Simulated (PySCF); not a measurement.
**C3H8BBrSi (SMILES C=C(C)B[SiH2]Br): density, localisation and related maps**

The calculation's input:

```
{"job": {"kind": "uv", "xc": "CAM-B3LYP", "basis": "def2-SVPD", "nstates": 8, "ntriplets": 3}, "charge": 0, "multiplicity": 1}
C     -1.729721     0.205056     1.395027
C     -0.767356    -0.001089     0.483405
C     -1.157823    -0.293212    -0.940640
B      0.723778     0.079337     0.889832
Si     2.181765    -0.108296    -0.396606
Br     2.065918     1.584584    -1.887720
H     -2.780334     0.168988     1.144976
H     -1.498077     0.425236     2.424093
H     -0.821756     0.511724    -1.593888
H     -2.235892    -0.392646    -1.047421
H     -0.688531    -1.214651    -1.284238
H      0.964523     0.271412     2.023158
H      3.568117     0.035186     0.059585
H      2.174710    -1.272102    -1.291729
```

Launched as:

```sh
OMP_NUM_THREADS=1 python probes_run.py task.json out
```

Geometry: GFN2-xTB.

Computed with PySCF 2.14.0, CAM-B3LYP/def2-SVPD, SCF density, gas phase.

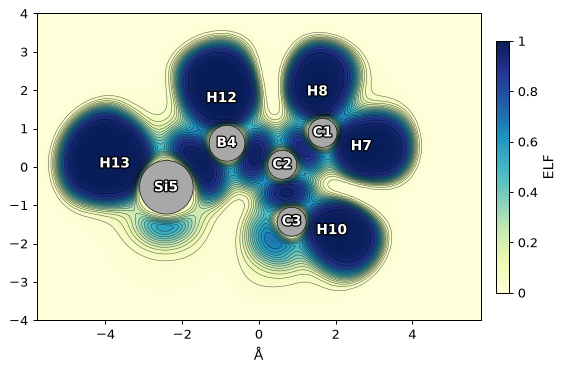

Figure 1. ELF on the plane of atoms C2, B4 and H12. Grey discs cover the atomic cores.

### What does the map show?

The section cuts through C, B, Si and H sites.
C–C (1.34 Å): the ELF peaks at about 0.95 between the atoms; a short, multiple covalent bond.
C–B (1.55 Å): the ELF peaks at about 1 between the atoms (localised, covalent bonding).
Si–B (1.95 Å): the ELF peaks at about 1 between the atoms: a covalent bond.
C–H (1.08 Å): the ELF climbs to about 1 towards the hydrogen, as it does in any bond to H (an ordinary covalent bond to hydrogen).
C–C (1.51 Å): the ELF peaks at about 0.95 between the atoms; localised, covalent bonding.

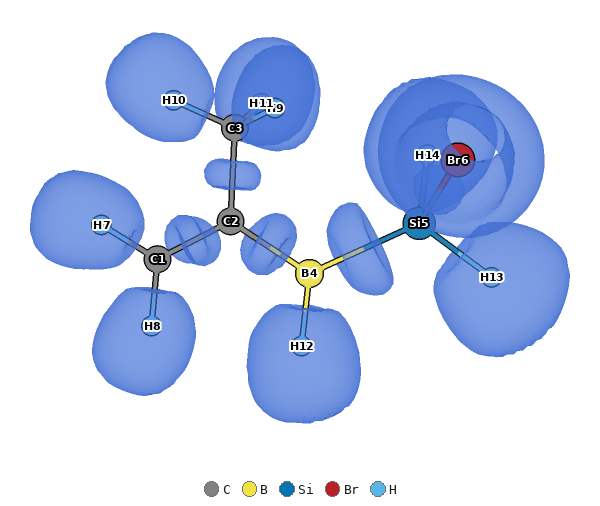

Figure 2. Isosurface of the ELF at 0.8 (blue), seen across its widest extent. Core shells and regions of very low density are left out.

### Identify the bonds, lone pairs and shells in this picture.

The ELF exceeds this value in one region between bonded Br–Si atoms (shared pairs), one region between bonded B–C atoms (shared pairs), one region between bonded B–Si atoms (shared pairs), two regions between bonded C–C atoms (shared pairs), eight regions around hydrogen nuclei and one ring or bowl of non-bonding electrons around Br.

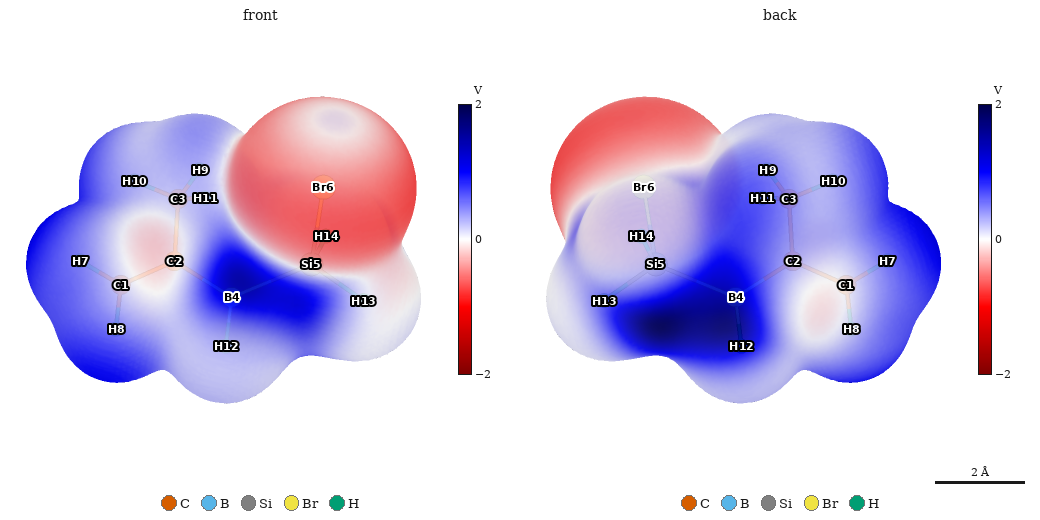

Figure 3. The electrostatic potential painted on the density surface at 0.002 e/bohr³, seen from the front and from behind; the colour scale runs from red (negative) to blue (positive).

### Where is the surface potential most negative and most positive?

The most negative region (about −0.7 V, or −16 kcal/mol for a unit charge) lies over Br6, the most positive (about +1.8 V, or +42 kcal/mol for a unit charge) over B4 and Si5.

### What dipole moment does the calculation give?

Its dipole moment is 2.93 D.

Cost: the TDDFT CAM-B3LYP/def2-SVPD run behind this (14 atoms in its input) needed 83 s of wall time on one thread of Arm Neoverse N1, with a peak memory of 0.96 GiB. The host was shared, so the time is rough.
